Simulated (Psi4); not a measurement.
## Single-point calculation of C₃H₄F₂

- system: C₃H₄F₂
- method: TPSSh/def2-SVP, RKS, dispersion D3(BJ) (Psi4 1.11)

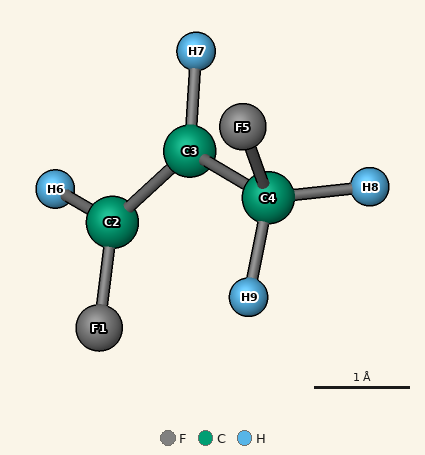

The input geometry (ball-and-stick view, seen at a tilt; atoms are numbered from 1 in the order of the input).

Input file (input.in):
```
memory 1.6 GB

molecule molecule1 {
  0 1
  F     -1.619124     0.579200    -0.821890
  C     -0.756800    -0.083800    -1.148800
  C      0.269900    -0.355400    -0.364300
  C      0.439500     0.155200     1.019400
  F      1.656600     0.811400     1.133700
  H     -0.888900    -0.458700    -2.156900
  H      1.042400    -1.001300    -0.765600
  H      0.449800    -0.666700     1.742700
  H     -0.352600     0.856800     1.286900
  symmetry c1
}

set {
  basis def2-SVP
}

energy('tpssh-d3bj2b')
```

Launch command:
```bash
psi4 -n 1 input.in input.out
```

Log:
```
Psi4 1.11 release

   => Loading Basis Set <=

    Name: DEF2-SVP
    Role: ORBITAL
    Keyword: BASIS

   => TPSSH-D3(BJ): Empirical Dispersion <=

        s6 =       1.000000
        s8 =       2.238200
        a1 =       0.452900
        a2 =       4.655000

         ---------------------------------------------------------
                                   SCF
                              RKS Reference
                        1 Threads,   1525 MiB Core
         ---------------------------------------------------------

  ==> Geometry <==

    Molecular point group: c1
    Full point group: C1

    Geometry (in Angstrom), charge = 0, multiplicity = 1:

       Center              X                  Y                   Z               Mass
    ------------   -----------------  -----------------  -----------------  -----------------
         F           -1.624197119296     0.300693402607    -0.823266813510    18.998403162730
         C           -0.761873119296    -0.362306597393    -1.150176813510    12.000000000000
         C            0.264826880704    -0.633906597393    -0.365676813510    12.000000000000
         C            0.434426880704    -0.123306597393     1.018023186490    12.000000000000
         F            1.651526880704     0.532893402607     1.132323186490    18.998403162730
         H           -0.893973119296    -0.737206597393    -2.158276813510     1.007825032230
         H            1.037326880704    -1.279806597393    -0.766976813510     1.007825032230
         H            0.444726880704    -0.945206597393     1.741323186490     1.007825032230
         H           -0.357673119296     0.578293402607     1.285523186490     1.007825032230

  Running in c1 symmetry.

  Rotational constants: A =      0.52258  B =      0.09110  C =      0.08441 [cm^-1]
  Rotational constants: A =  15666.57078  B =   2731.02009  C =   2530.41853 [MHz]
  Nuclear repulsion =  174.191607875309671

  Charge       = 0
  Multiplicity = 1
  Electrons    = 40
  Nalpha       = 20
  Nbeta        = 20

  ==> Algorithm <==

  SCF Algorithm Type is DF.
  DIIS enabled.
  MOM disabled.
  Fractional occupation disabled.
  Guess Type is SAD.
  Energy threshold   = 1.00e-06
  Density threshold  = 1.00e-06
  Integral threshold = 1.00e-12

  ==> Primary Basis <==

  Basis Set: DEF2-SVP
    Blend: DEF2-SVP
    Number of shells: 42
    Number of basis functions: 90
    Number of Cartesian functions: 95
    Spherical Harmonics?: true
    Max angular momentum: 2

  ==> DFT Potential <==

   => LibXC <=

    Version 7.1.2

   => Composite Functional: TPSSH-D3BJ2B <=

    TPSSh-d3bj2b Hyb-GGA Exchange-Correlation Functional

    Deriv               =              1
    GGA                 =           TRUE
    Meta                =           TRUE

    Exchange Hybrid     =           TRUE
    MP2 Hybrid          =          FALSE

   => Exchange Functionals <=

    0.9000   Tao, Perdew, Staroverov & Scuseria

   => Exact (HF) Exchange <=

    0.1000               HF

   => Correlation Functionals <=

    1.0000   Tao, Perdew, Staroverov & Scuseria

   => LibXC Density Thresholds  <==

    XC_HYB_MGGA_XC_TPSSH:  1.00E-15

   => Molecular Quadrature <=

    Radial Scheme          =       TREUTLER
    Pruning Scheme         =           NONE
    Nuclear Scheme         =       TREUTLER

    Blocking Scheme        =         OCTREE
    BS radius alpha        =              1
    Pruning alpha          =              1
    Radial Points          =             75
    Spherical Points       =            302
    Total Points           =         193369
    Total Blocks           =           1491
    Max Points             =            256
    Max Functions          =             88
    Weights Tolerance      =       1.00E-15

   => Loading Basis Set <=

    Name: (DEF2-SVP AUX)
    Role: JKFIT
    Keyword: DF_BASIS_SCF

  ==> Integral Setup <==

  DFHelper Memory: AOs need 0.029 GiB; user supplied 0.096 GiB.
  SCF_SUBTYPE=INCORE selected. In-core MEM_DF algorithm will be used.
  Using in-core AOs.

  ==> MemDFJK: Density-Fitted J/K Matrices <==

    J tasked:                   Yes
    K tasked:                   Yes
    wK tasked:                   No
    Memory [MiB]:                98
    Algorithm:                 Core
    Schwarz Cutoff:           1E-12
    Mask sparsity (%):       3.6543
    Fitting Condition:        1E-10

   => Auxiliary Basis Set <=

  Basis Set: (DEF2-SVP AUX)
    Blend: DEF2-UNIVERSAL-JKFIT
    Number of shells: 149
    Number of basis functions: 451
    Number of Cartesian functions: 533
    Spherical Harmonics?: true
    Max angular momentum: 4

  Cached 100.0% of DFT collocation blocks in 1.021 [GiB].

  Minimum eigenvalue in the overlap matrix is 2.1701295376E-03.
  Reciprocal condition number of the overlap matrix is 3.9970704310E-04.
    Using symmetric orthogonalization.

  ==> Pre-Iterations <==

  SCF Guess: Superposition of Atomic Densities via on-the-fly atomic UHF (no occupation information).

   -------------------------
    Irrep   Nso     Nmo
   -------------------------
     A         90      90
   -------------------------
    Total      90      90
   -------------------------

  ==> Iterations <==

                           Total Energy        Delta E     RMS |[F,P]|

   @DF-RKS iter SAD:  -316.02137186224854   -3.16021e+02   0.00000e+00
   @DF-RKS iter   1:  -315.84490759326911    1.76464e-01   7.44725e-03 DIIS/ADIIS
   @DF-RKS iter   2:  -315.70025147379602    1.44656e-01   9.03590e-03 DIIS/ADIIS
   @DF-RKS iter   3:  -316.06368854914945   -3.63437e-01   2.47869e-03 DIIS/ADIIS
   @DF-RKS iter   4:  -316.08680372962908   -2.31152e-02   6.21874e-04 DIIS/ADIIS
   @DF-RKS iter   5:  -316.08827660757015   -1.47288e-03   8.03558e-05 DIIS
   @DF-RKS iter   6:  -316.08829413169263   -1.75241e-05   3.68108e-05 DIIS
   @DF-RKS iter   7:  -316.08829759768992   -3.46600e-06   7.23778e-06 DIIS
   @DF-RKS iter   8:  -316.08829774513589   -1.47446e-07   1.73086e-06 DIIS
   @DF-RKS iter   9:  -316.08829775329264   -8.15675e-09   7.03921e-07 DIIS
  Energy and wave function converged.

  ==> Post-Iterations <==

   Electrons on quadrature grid:
      Ntotal   =   40.0000078093 ; deviation = 7.809e-06

    Orbital Energies [Eh]
    ---------------------

    Doubly Occupied:

       1A    -24.660026     2A    -24.565991     3A    -10.209442
       4A    -10.195225     5A    -10.108342     6A     -1.318886
       7A     -1.125098     8A     -0.763326     9A     -0.670961
      10A     -0.606745    11A     -0.573152    12A     -0.531981
      13A     -0.497909    14A     -0.456443    15A     -0.451020
      16A     -0.396700    17A     -0.358312    18A     -0.309783
      19A     -0.306324    20A     -0.234214

    Virtual:

      21A      0.011916    22A      0.078802    23A      0.091304
      24A      0.126396    25A      0.147899    26A      0.152057
      27A      0.201773    28A      0.272003    29A      0.368652
      30A      0.390360    31A      0.444728    32A      0.477855
      33A      0.491054    34A      0.513885    35A      0.582136
      36A      0.607644    37A      0.634792    38A      0.641520
      39A      0.649506    40A      0.653052    41A      0.685180
      42A      0.710465    43A      0.789518    44A      0.833722
      45A      0.928996    46A      1.110308    47A      1.159083
      48A      1.167081    49A      1.181370    50A      1.231230
      51A      1.319176    52A      1.375580    53A      1.382488
      54A      1.438833    55A      1.521567    56A      1.602120
      57A      1.649003    58A      1.708855    59A      1.748998
      60A      1.757444    61A      1.769855    62A      1.804683
      63A      1.869526    64A      1.894101    65A      1.908536
      66A      1.954817    67A      1.976227    68A      2.007518
      69A      2.102320    70A      2.217418    71A      2.272933
      72A      2.317589    73A      2.384382    74A      2.471533
      75A      2.620997    76A      2.682317    77A      2.792349
      78A      2.888068    79A      2.957851    80A      2.992158
      81A      3.063647    82A      3.140745    83A      3.153029
      84A      3.315603    85A      3.371752    86A      3.397351
      87A      3.534627    88A      3.767034    89A      3.844560
      90A      4.076794

    Final Occupation by Irrep:
              A
    DOCC [    20 ]
    NA   [    20 ]
    NB   [    20 ]

  @DF-RKS Final Energy:  -316.08829775329264

   => Energetics <=

    Nuclear Repulsion Energy =            174.1916078753096713
    One-Electron Energy =                -779.8283406202195920
    Two-Electron Energy =                 324.6679800413621138
    DFT Exchange-Correlation Energy =     -35.1137663991208555
    Empirical Dispersion Energy =          -0.0057786506239340
    VV10 Nonlocal Energy =                  0.0000000000000000
    Total Energy =                       -316.0882977532926361

Computation Completed

Properties will be evaluated at   0.000000,   0.000000,   0.000000 [a0]

Properties computed using the SCF density matrix

 Multipole Moments:

 ------------------------------------------------------------------------------------
     Multipole            Electronic (a.u.)      Nuclear  (a.u.)        Total (a.u.)
 ------------------------------------------------------------------------------------

 L = 1.  Multiply by 2.5417464519 to convert [e a0] to [Debye]
 Dipole X            :         -0.9006784            0.1902184           -0.7104600
 Dipole Y            :          2.6508299           -3.0212259           -0.3703960
 Dipole Z            :         -0.1328785           -0.1963096           -0.3291880
 Magnitude           :                                                    0.8662052

 ------------------------------------------------------------------------------------

	total time  =         34 seconds =       0.57 minutes

    Psi4 run time: 0:00:34.33
```

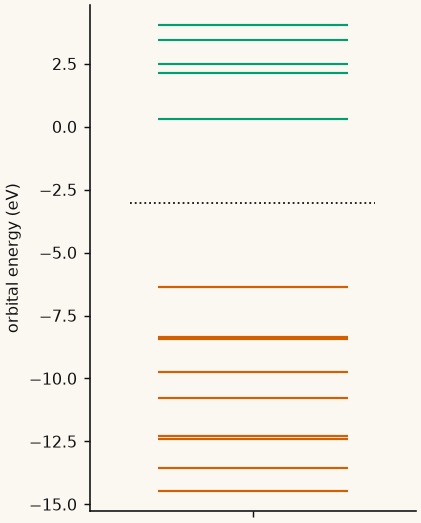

Orbital energies near the frontier; the dotted line parts filled from empty levels, and levels within 0.02 eV of each other stand side by side. Highest filled −6.37 eV, lowest empty 0.32 eV, 6.69 eV apart.

Summary:

| quantity | value |
| --- | --- |
| outcome | converged |
| total energy | −316.088298 hartree |
| dispersion energy | −0.005779 hartree |
| basis functions | 90 |
| HOMO | −6.37 eV |
| LUMO | 0.32 eV |
| dipole moment | 2.20 D |
| hardware | 1 thread of AMD EPYC 7571, 32 GiB of memory available, shared host |
| wall time | 37 s |
| peak memory | 1.3 GiB |
